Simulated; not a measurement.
C$_{2}$H$_{5}$FOSi: molecular dynamics (part 2 of 3)

The same run, continued: C$_{2}$H$_{5}$FOSi; RKS PBE-D4/def2-SVP. It belongs to a series of runs on one base structure; here: dynamics from the highest image of the converged band.

Geometry of the input (Å):
```
F  -1.4962  1.9391  -0.2714
C  -1.0687  1.2674  0.8104
C  -0.5550  0.0261  0.7211
O  -0.4505  -0.6672  -0.4588
Si 1.3693  -0.8976  -1.2729
H  -1.1789  1.8102  1.7616
H  -0.1712  -0.4915  1.6168
H  1.4389  -2.4091  -1.4134
H  2.2259  -0.6303  -0.0446
H  -0.0303  0.0017  -1.4459
```

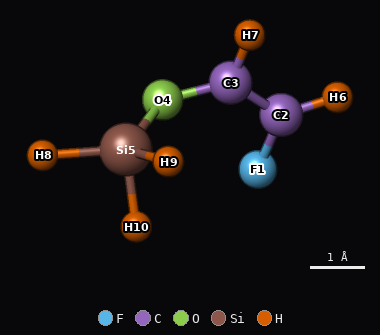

The geometry at step 144 of the log (ball-and-stick view, seen at a tilt; atoms are numbered from 1 in the order of the input).

Log, continued
```
md step    91: t =    45.50 fs  T =  1232.8 K  F+E_penalty+E_count = -14775.53983686 eV  E_kin = 1.274797 eV  conserved = -14774.26503964 eV  (31 SCF iters, 3 dispersion substeps)
md step    92: t =    46.00 fs  T =  1363.3 K  F+E_penalty+E_count = -14775.67519185 eV  E_kin = 1.409798 eV  conserved = -14774.26539389 eV  (31 SCF iters, 3 dispersion substeps)
md step    93: t =    46.50 fs  T =  1516.2 K  F+E_penalty+E_count = -14775.83384994 eV  E_kin = 1.567884 eV  conserved = -14774.26596638 eV  (30 SCF iters, 3 dispersion substeps)
md step    94: t =    47.00 fs  T =  1683.0 K  F+E_penalty+E_count = -14776.00702396 eV  E_kin = 1.740332 eV  conserved = -14774.26669151 eV  (32 SCF iters, 3 dispersion substeps)
md step    95: t =    47.50 fs  T =  1853.2 K  F+E_penalty+E_count = -14776.18383786 eV  E_kin = 1.916351 eV  conserved = -14774.26748651 eV  (29 SCF iters, 3 dispersion substeps)
md step    96: t =    48.00 fs  T =  2015.4 K  F+E_penalty+E_count = -14776.35234333 eV  E_kin = 2.084066 eV  conserved = -14774.26827782 eV  (32 SCF iters, 3 dispersion substeps)
md step    97: t =    48.50 fs  T =  2157.9 K  F+E_penalty+E_count = -14776.50044609 eV  E_kin = 2.231431 eV  conserved = -14774.26901535 eV  (32 SCF iters, 3 dispersion substeps)
md step    98: t =    49.00 fs  T =  2269.8 K  F+E_penalty+E_count = -14776.61677290 eV  E_kin = 2.347105 eV  conserved = -14774.26966832 eV  (32 SCF iters, 3 dispersion substeps)
md step    99: t =    49.50 fs  T =  2341.4 K  F+E_penalty+E_count = -14776.69138326 eV  E_kin = 2.421176 eV  conserved = -14774.27020740 eV  (32 SCF iters, 3 dispersion substeps)
md step   100: t =    50.00 fs  T =  2365.2 K  F+E_penalty+E_count = -14776.71640657 eV  E_kin = 2.445833 eV  conserved = -14774.27057334 eV  (31 SCF iters, 3 dispersion substeps)
md step   101: t =    50.50 fs  T =  2336.7 K  F+E_penalty+E_count = -14776.68701065 eV  E_kin = 2.416361 eV  conserved = -14774.27064939 eV  (31 SCF iters, 3 dispersion substeps)
md step   102: t =    51.00 fs  T =  2256.0 K  F+E_penalty+E_count = -14776.60311510 eV  E_kin = 2.332842 eV  conserved = -14774.27027321 eV  (31 SCF iters, 3 dispersion substeps)
md step   103: t =    51.50 fs  T =  2129.7 K  F+E_penalty+E_count = -14776.47164547 eV  E_kin = 2.202329 eV  conserved = -14774.26931683 eV  (31 SCF iters, 3 dispersion substeps)
md step   104: t =    52.00 fs  T =  1973.1 K  F+E_penalty+E_count = -14776.30816346 eV  E_kin = 2.040342 eV  conserved = -14774.26782166 eV  (31 SCF iters, 3 dispersion substeps)
md step   105: t =    52.50 fs  T =  1808.2 K  F+E_penalty+E_count = -14776.13594573 eV  E_kin = 1.869831 eV  conserved = -14774.26611515 eV  (31 SCF iters, 3 dispersion substeps)
md step   106: t =    53.00 fs  T =  1659.7 K  F+E_penalty+E_count = -14775.98099818 eV  E_kin = 1.716246 eV  conserved = -14774.26475255 eV  (31 SCF iters, 3 dispersion substeps)
md step   107: t =    53.50 fs  T =  1547.0 K  F+E_penalty+E_count = -14775.86395583 eV  E_kin = 1.599725 eV  conserved = -14774.26423067 eV  (32 SCF iters, 3 dispersion substeps)
md step   108: t =    54.00 fs  T =  1477.9 K  F+E_penalty+E_count = -14775.79289827 eV  E_kin = 1.528235 eV  conserved = -14774.26466284 eV  (32 SCF iters, 3 dispersion substeps)
md step   109: t =    54.50 fs  T =  1446.6 K  F+E_penalty+E_count = -14775.76159780 eV  E_kin = 1.495883 eV  conserved = -14774.26571499 eV  (32 SCF iters, 3 dispersion substeps)
md step   110: t =    55.00 fs  T =  1438.3 K  F+E_penalty+E_count = -14775.75418424 eV  E_kin = 1.487327 eV  conserved = -14774.26685683 eV  (32 SCF iters, 3 dispersion substeps)
md step   111: t =    55.50 fs  T =  1436.2 K  F+E_penalty+E_count = -14775.75279583 eV  E_kin = 1.485107 eV  conserved = -14774.26768846 eV  (32 SCF iters, 3 dispersion substeps)
md step   112: t =    56.00 fs  T =  1426.9 K  F+E_penalty+E_count = -14775.74362027 eV  E_kin = 1.475538 eV  conserved = -14774.26808257 eV  (32 SCF iters, 3 dispersion substeps)
md step   113: t =    56.50 fs  T =  1403.2 K  F+E_penalty+E_count = -14775.71912284 eV  E_kin = 1.451002 eV  conserved = -14774.26812078 eV  (32 SCF iters, 3 dispersion substeps)
md step   114: t =    57.00 fs  T =  1362.8 K  F+E_penalty+E_count = -14775.67716425 eV  E_kin = 1.409204 eV  conserved = -14774.26795977 eV  (29 SCF iters, 3 dispersion substeps)
md step   115: t =    57.50 fs  T =  1306.6 K  F+E_penalty+E_count = -14775.61886993 eV  E_kin = 1.351138 eV  conserved = -14774.26773175 eV  (32 SCF iters, 3 dispersion substeps)
md step   116: t =    58.00 fs  T =  1237.0 K  F+E_penalty+E_count = -14775.54670973 eV  E_kin = 1.279200 eV  conserved = -14774.26750988 eV  (32 SCF iters, 3 dispersion substeps)
md step   117: t =    58.50 fs  T =  1156.7 K  F+E_penalty+E_count = -14775.46338203 eV  E_kin = 1.196071 eV  conserved = -14774.26731108 eV  (32 SCF iters, 3 dispersion substeps)
md step   118: t =    59.00 fs  T =  1068.0 K  F+E_penalty+E_count = -14775.37149919 eV  E_kin = 1.104385 eV  conserved = -14774.26711384 eV  (32 SCF iters, 3 dispersion substeps)
md step   119: t =    59.50 fs  T =   973.8 K  F+E_penalty+E_count = -14775.27382597 eV  E_kin = 1.006944 eV  conserved = -14774.26688156 eV  (33 SCF iters, 3 dispersion substeps)
md step   120: t =    60.00 fs  T =   877.3 K  F+E_penalty+E_count = -14775.17377334 eV  E_kin = 0.907192 eV  conserved = -14774.26658125 eV  (33 SCF iters, 3 dispersion substeps)
md step   121: t =    60.50 fs  T =   783.0 K  F+E_penalty+E_count = -14775.07586634 eV  E_kin = 0.809666 eV  conserved = -14774.26620042 eV  (33 SCF iters, 3 dispersion substeps)
md step   122: t =    61.00 fs  T =   696.4 K  F+E_penalty+E_count = -14774.98592206 eV  E_kin = 0.720164 eV  conserved = -14774.26575848 eV  (33 SCF iters, 3 dispersion substeps)
md step   123: t =    61.50 fs  T =   624.2 K  F+E_penalty+E_count = -14774.91074833 eV  E_kin = 0.645439 eV  conserved = -14774.26530887 eV  (33 SCF iters, 3 dispersion substeps)
md step   124: t =    62.00 fs  T =   572.9 K  F+E_penalty+E_count = -14774.85731929 eV  E_kin = 0.592390 eV  conserved = -14774.26492949 eV  (32 SCF iters, 3 dispersion substeps)
md step   125: t =    62.50 fs  T =   548.2 K  F+E_penalty+E_count = -14774.83157673 eV  E_kin = 0.566875 eV  conserved = -14774.26470140 eV  (32 SCF iters, 3 dispersion substeps)
md step   126: t =    63.00 fs  T =   553.6 K  F+E_penalty+E_count = -14774.83717505 eV  E_kin = 0.572490 eV  conserved = -14774.26468516 eV  (33 SCF iters, 3 dispersion substeps)
md step   127: t =    63.50 fs  T =   589.5 K  F+E_penalty+E_count = -14774.87452832 eV  E_kin = 0.609628 eV  conserved = -14774.26490009 eV  (32 SCF iters, 3 dispersion substeps)
md step   128: t =    64.00 fs  T =   652.9 K  F+E_penalty+E_count = -14774.94044360 eV  E_kin = 0.675121 eV  conserved = -14774.26532283 eV  (32 SCF iters, 3 dispersion substeps)
md step   129: t =    64.50 fs  T =   737.4 K  F+E_penalty+E_count = -14775.02843307 eV  E_kin = 0.762539 eV  conserved = -14774.26589420 eV  (32 SCF iters, 3 dispersion substeps)
md step   130: t =    65.00 fs  T =   834.7 K  F+E_penalty+E_count = -14775.12962802 eV  E_kin = 0.863095 eV  conserved = -14774.26653299 eV  (32 SCF iters, 3 dispersion substeps)
md step   131: t =    65.50 fs  T =   935.1 K  F+E_penalty+E_count = -14775.23407157 eV  E_kin = 0.966920 eV  conserved = -14774.26715141 eV  (32 SCF iters, 3 dispersion substeps)
md step   132: t =    66.00 fs  T =  1029.4 K  F+E_penalty+E_count = -14775.33214389 eV  E_kin = 1.064484 eV  conserved = -14774.26766006 eV  (29 SCF iters, 3 dispersion substeps)
md step   133: t =    66.50 fs  T =  1110.2 K  F+E_penalty+E_count = -14775.41598733 eV  E_kin = 1.148017 eV  conserved = -14774.26796998 eV  (33 SCF iters, 3 dispersion substeps)
md step   134: t =    67.00 fs  T =  1172.9 K  F+E_penalty+E_count = -14775.48086878 eV  E_kin = 1.212869 eV  conserved = -14774.26799994 eV  (33 SCF iters, 3 dispersion substeps)
md step   135: t =    67.50 fs  T =  1217.1 K  F+E_penalty+E_count = -14775.52633852 eV  E_kin = 1.258630 eV  conserved = -14774.26770836 eV  (32 SCF iters, 3 dispersion substeps)
md step   136: t =    68.00 fs  T =  1247.1 K  F+E_penalty+E_count = -14775.55678271 eV  E_kin = 1.289653 eV  conserved = -14774.26712989 eV  (32 SCF iters, 3 dispersion substeps)
md step   137: t =    68.50 fs  T =  1271.1 K  F+E_penalty+E_count = -14775.58083005 eV  E_kin = 1.314428 eV  conserved = -14774.26640226 eV  (32 SCF iters, 3 dispersion substeps)
md step   138: t =    69.00 fs  T =  1299.2 K  F+E_penalty+E_count = -14775.60925107 eV  E_kin = 1.343502 eV  conserved = -14774.26574919 eV  (32 SCF iters, 3 dispersion substeps)
md step   139: t =    69.50 fs  T =  1340.6 K  F+E_penalty+E_count = -14775.65168147 eV  E_kin = 1.386291 eV  conserved = -14774.26539084 eV  (31 SCF iters, 3 dispersion substeps)
md step   140: t =    70.00 fs  T =  1400.3 K  F+E_penalty+E_count = -14775.71344296 eV  E_kin = 1.448011 eV  conserved = -14774.26543218 eV  (32 SCF iters, 3 dispersion substeps)
md step   141: t =    70.50 fs  T =  1477.8 K  F+E_penalty+E_count = -14775.79401799 eV  E_kin = 1.528208 eV  conserved = -14774.26581024 eV  (32 SCF iters, 3 dispersion substeps)
md step   142: t =    71.00 fs  T =  1568.1 K  F+E_penalty+E_count = -14775.88791666 eV  E_kin = 1.621575 eV  conserved = -14774.26634150 eV  (32 SCF iters, 3 dispersion substeps)
md step   143: t =    71.50 fs  T =  1663.8 K  F+E_penalty+E_count = -14775.98728267 eV  E_kin = 1.720451 eV  conserved = -14774.26683207 eV  (32 SCF iters, 3 dispersion substeps)
md step   144: t =    72.00 fs  T =  1757.6 K  F+E_penalty+E_count = -14776.08471320 eV  E_kin = 1.817548 eV  conserved = -14774.26716482 eV  (31 SCF iters, 3 dispersion substeps)
md step   145: t =    72.50 fs  T =  1844.8 K  F+E_penalty+E_count = -14776.17502938 eV  E_kin = 1.907709 eV  conserved = -14774.26732051 eV  (31 SCF iters, 3 dispersion substeps)
md step   146: t =    73.00 fs  T =  1922.8 K  F+E_penalty+E_count = -14776.25564410 eV  E_kin = 1.988296 eV  conserved = -14774.26734813 eV  (31 SCF iters, 3 dispersion substeps)
md step   147: t =    73.50 fs  T =  1990.8 K  F+E_penalty+E_count = -14776.32591570 eV  E_kin = 2.058598 eV  conserved = -14774.26731725 eV  (31 SCF iters, 3 dispersion substeps)
md step   148: t =    74.00 fs  T =  2049.0 K  F+E_penalty+E_count = -14776.38613489 eV  E_kin = 2.118846 eV  conserved = -14774.26728847 eV  (30 SCF iters, 3 dispersion substeps)
md step   149: t =    74.50 fs  T =  2097.8 K  F+E_penalty+E_count = -14776.43662652 eV  E_kin = 2.169330 eV  conserved = -14774.26729634 eV  (31 SCF iters, 3 dispersion substeps)
md step   150: t =    75.00 fs  T =  2137.0 K  F+E_penalty+E_count = -14776.47720271 eV  E_kin = 2.209854 eV  conserved = -14774.26734901 eV  (30 SCF iters, 3 dispersion substeps)
md step   151: t =    75.50 fs  T =  2165.8 K  F+E_penalty+E_count = -14776.50699872 eV  E_kin = 2.239562 eV  conserved = -14774.26743648 eV  (29 SCF iters, 3 dispersion substeps)
md step   152: t =    76.00 fs  T =  2182.7 K  F+E_penalty+E_count = -14776.52461177 eV  E_kin = 2.257076 eV  conserved = -14774.26753622 eV  (30 SCF iters, 3 dispersion substeps)
md step   153: t =    76.50 fs  T =  2186.3 K  F+E_penalty+E_count = -14776.52843759 eV  E_kin = 2.260815 eV  conserved = -14774.26762250 eV  (31 SCF iters, 3 dispersion substeps)
md step   154: t =    77.00 fs  T =  2175.3 K  F+E_penalty+E_count = -14776.51708517 eV  E_kin = 2.249413 eV  conserved = -14774.26767193 eV  (30 SCF iters, 3 dispersion substeps)
md step   155: t =    77.50 fs  T =  2148.9 K  F+E_penalty+E_count = -14776.48975690 eV  E_kin = 2.222085 eV  conserved = -14774.26767159 eV  (30 SCF iters, 3 dispersion substeps)
md step   156: t =    78.00 fs  T =  2107.0 K  F+E_penalty+E_count = -14776.44647209 eV  E_kin = 2.178851 eV  conserved = -14774.26762140 eV  (31 SCF iters, 3 dispersion substeps)
md step   157: t =    78.50 fs  T =  2050.7 K  F+E_penalty+E_count = -14776.38808094 eV  E_kin = 2.120544 eV  conserved = -14774.26753651 eV  (31 SCF iters, 3 dispersion substeps)
md step   158: t =    79.00 fs  T =  1981.1 K  F+E_penalty+E_count = -14776.31605413 eV  E_kin = 2.048613 eV  conserved = -14774.26744121 eV  (32 SCF iters, 3 dispersion substeps)
md step   159: t =    79.50 fs  T =  1900.0 K  F+E_penalty+E_count = -14776.23209841 eV  E_kin = 1.964734 eV  conserved = -14774.26736396 eV  (32 SCF iters, 3 dispersion substeps)
md step   160: t =    80.00 fs  T =  1808.7 K  F+E_penalty+E_count = -14776.13770422 eV  E_kin = 1.870378 eV  conserved = -14774.26732595 eV  (32 SCF iters, 3 dispersion substeps)
md step   161: t =    80.50 fs  T =  1708.2 K  F+E_penalty+E_count = -14776.03378614 eV  E_kin = 1.766449 eV  conserved = -14774.26733749 eV  (32 SCF iters, 3 dispersion substeps)
md step   162: t =    81.00 fs  T =  1598.7 K  F+E_penalty+E_count = -14775.92052805 eV  E_kin = 1.653135 eV  conserved = -14774.26739299 eV  (31 SCF iters, 3 dispersion substeps)
md step   163: t =    81.50 fs  T =  1479.6 K  F+E_penalty+E_count = -14775.79750977 eV  E_kin = 1.530041 eV  conserved = -14774.26746910 eV  (31 SCF iters, 3 dispersion substeps)
md step   164: t =    82.00 fs  T =  1350.6 K  F+E_penalty+E_count = -14775.66413552 eV  E_kin = 1.396614 eV  conserved = -14774.26752110 eV  (31 SCF iters, 3 dispersion substeps)
md step   165: t =    82.50 fs  T =  1211.6 K  F+E_penalty+E_count = -14775.52038197 eV  E_kin = 1.252902 eV  conserved = -14774.26747992 eV  (30 SCF iters, 3 dispersion substeps)
md step   166: t =    83.00 fs  T =  1064.3 K  F+E_penalty+E_count = -14775.36787670 eV  E_kin = 1.100617 eV  conserved = -14774.26725948 eV  (33 SCF iters, 3 dispersion substeps)
md step   167: t =    83.50 fs  T =   913.3 K  F+E_penalty+E_count = -14775.21118651 eV  E_kin = 0.944408 eV  conserved = -14774.26677890 eV  (32 SCF iters, 3 dispersion substeps)
md step   168: t =    84.00 fs  T =   766.8 K  F+E_penalty+E_count = -14775.05891662 eV  E_kin = 0.792899 eV  conserved = -14774.26601802 eV  (32 SCF iters, 3 dispersion substeps)
md step   169: t =    84.50 fs  T =   637.0 K  F+E_penalty+E_count = -14774.92381776 eV  E_kin = 0.658738 eV  conserved = -14774.26507993 eV  (33 SCF iters, 3 dispersion substeps)
md step   170: t =    85.00 fs  T =   538.5 K  F+E_penalty+E_count = -14774.82101583 eV  E_kin = 0.556802 eV  conserved = -14774.26421376 eV  (29 SCF iters, 3 dispersion substeps)
md step   171: t =    85.50 fs  T =   483.9 K  F+E_penalty+E_count = -14774.76414736 eV  E_kin = 0.500411 eV  conserved = -14774.26373590 eV  (33 SCF iters, 3 dispersion substeps)
md step   172: t =    86.00 fs  T =   480.4 K  F+E_penalty+E_count = -14774.76062450 eV  E_kin = 0.496760 eV  conserved = -14774.26386407 eV  (33 SCF iters, 3 dispersion substeps)
md step   173: t =    86.50 fs  T =   525.9 K  F+E_penalty+E_count = -14774.80842974 eV  E_kin = 0.543851 eV  conserved = -14774.26457847 eV  (33 SCF iters, 3 dispersion substeps)
md step   174: t =    87.00 fs  T =   610.0 K  F+E_penalty+E_count = -14774.89642928 eV  E_kin = 0.630805 eV  conserved = -14774.26562476 eV  (32 SCF iters, 3 dispersion substeps)
md step   175: t =    87.50 fs  T =   717.1 K  F+E_penalty+E_count = -14775.00816275 eV  E_kin = 0.741507 eV  conserved = -14774.26665604 eV  (32 SCF iters, 3 dispersion substeps)
md step   176: t =    88.00 fs  T =   831.3 K  F+E_penalty+E_count = -14775.12705347 eV  E_kin = 0.859648 eV  conserved = -14774.26740535 eV  (32 SCF iters, 3 dispersion substeps)
md step   177: t =    88.50 fs  T =   940.7 K  F+E_penalty+E_count = -14775.24056549 eV  E_kin = 0.972800 eV  conserved = -14774.26776565 eV  (33 SCF iters, 3 dispersion substeps)
md step   178: t =    89.00 fs  T =  1038.8 K  F+E_penalty+E_count = -14775.34202363 eV  E_kin = 1.074251 eV  conserved = -14774.26777305 eV  (31 SCF iters, 3 dispersion substeps)
md step   179: t =    89.50 fs  T =  1124.4 K  F+E_penalty+E_count = -14775.43024210 eV  E_kin = 1.162698 eV  conserved = -14774.26754429 eV  (32 SCF iters, 3 dispersion substeps)
md step   180: t =    90.00 fs  T =  1199.7 K  F+E_penalty+E_count = -14775.50785219 eV  E_kin = 1.240637 eV  conserved = -14774.26721495 eV  (32 SCF iters, 3 dispersion substeps)
md step   181: t =    90.50 fs  T =  1269.1 K  F+E_penalty+E_count = -14775.57924912 eV  E_kin = 1.312346 eV  conserved = -14774.26690302 eV  (32 SCF iters, 3 dispersion substeps)
md step   182: t =    91.00 fs  T =  1336.5 K  F+E_penalty+E_count = -14775.64878092 eV  E_kin = 1.382096 eV  conserved = -14774.26668476 eV  (32 SCF iters, 3 dispersion substeps)
md step   183: t =    91.50 fs  T =  1405.1 K  F+E_penalty+E_count = -14775.71953553 eV  E_kin = 1.452944 eV  conserved = -14774.26659183 eV  (31 SCF iters, 3 dispersion substeps)
md step   184: t =    92.00 fs  T =  1475.9 K  F+E_penalty+E_count = -14775.79282172 eV  E_kin = 1.526207 eV  conserved = -14774.26661440 eV  (31 SCF iters, 3 dispersion substeps)
md step   185: t =    92.50 fs  T =  1548.8 K  F+E_penalty+E_count = -14775.86827184 eV  E_kin = 1.601553 eV  conserved = -14774.26671927 eV  (31 SCF iters, 3 dispersion substeps)
md step   186: t =    93.00 fs  T =  1622.2 K  F+E_penalty+E_count = -14775.94433312 eV  E_kin = 1.677468 eV  conserved = -14774.26686484 eV  (31 SCF iters, 3 dispersion substeps)
md step   187: t =    93.50 fs  T =  1694.2 K  F+E_penalty+E_count = -14776.01890084 eV  E_kin = 1.751887 eV  conserved = -14774.26701409 eV  (30 SCF iters, 3 dispersion substeps)
md step   188: t =    94.00 fs  T =  1762.7 K  F+E_penalty+E_count = -14776.08987472 eV  E_kin = 1.822731 eV  conserved = -14774.26714345 eV  (30 SCF iters, 3 dispersion substeps)
md step   189: t =    94.50 fs  T =  1826.0 K  F+E_penalty+E_count = -14776.15548422 eV  E_kin = 1.888236 eV  conserved = -14774.26724827 eV  (29 SCF iters, 3 dispersion substeps)
md step   190: t =    95.00 fs  T =  1882.8 K  F+E_penalty+E_count = -14776.21433974 eV  E_kin = 1.947004 eV  conserved = -14774.26733589 eV  (30 SCF iters, 3 dispersion substeps)
md step   191: t =    95.50 fs  T =  1932.0 K  F+E_penalty+E_count = -14776.26529054 eV  E_kin = 1.997869 eV  conserved = -14774.26742118 eV  (31 SCF iters, 3 dispersion substeps)
md step   192: t =    96.00 fs  T =  1972.4 K  F+E_penalty+E_count = -14776.30717016 eV  E_kin = 2.039648 eV  conserved = -14774.26752215 eV  (31 SCF iters, 3 dispersion substeps)
md step   193: t =    96.50 fs  T =  2002.6 K  F+E_penalty+E_count = -14776.33852308 eV  E_kin = 2.070874 eV  conserved = -14774.26764942 eV  (30 SCF iters, 3 dispersion substeps)
md step   194: t =    97.00 fs  T =  2020.8 K  F+E_penalty+E_count = -14776.35745000 eV  E_kin = 2.089650 eV  conserved = -14774.26779992 eV  (30 SCF iters, 3 dispersion substeps)
md step   195: t =    97.50 fs  T =  2024.7 K  F+E_penalty+E_count = -14776.36168832 eV  E_kin = 2.093741 eV  conserved = -14774.26794776 eV  (30 SCF iters, 3 dispersion substeps)
md step   196: t =    98.00 fs  T =  2012.4 K  F+E_penalty+E_count = -14776.34903771 eV  E_kin = 2.080996 eV  conserved = -14774.26804181 eV  (30 SCF iters, 3 dispersion substeps)
```

The PBE-D4/def2-SVP dynamics run behind this (10 atoms in its input) took 4.4 min of wall time on 2 threads of Arm Neoverse V2, with a peak memory of 0.12 GiB. Launch command: `dft run input.yaml --threads 2 --pin off --max-ram 3072MiB --backend cpu --events-out ev --progress --plain --runs-dir out`. The host was shared, and the program was a development build.
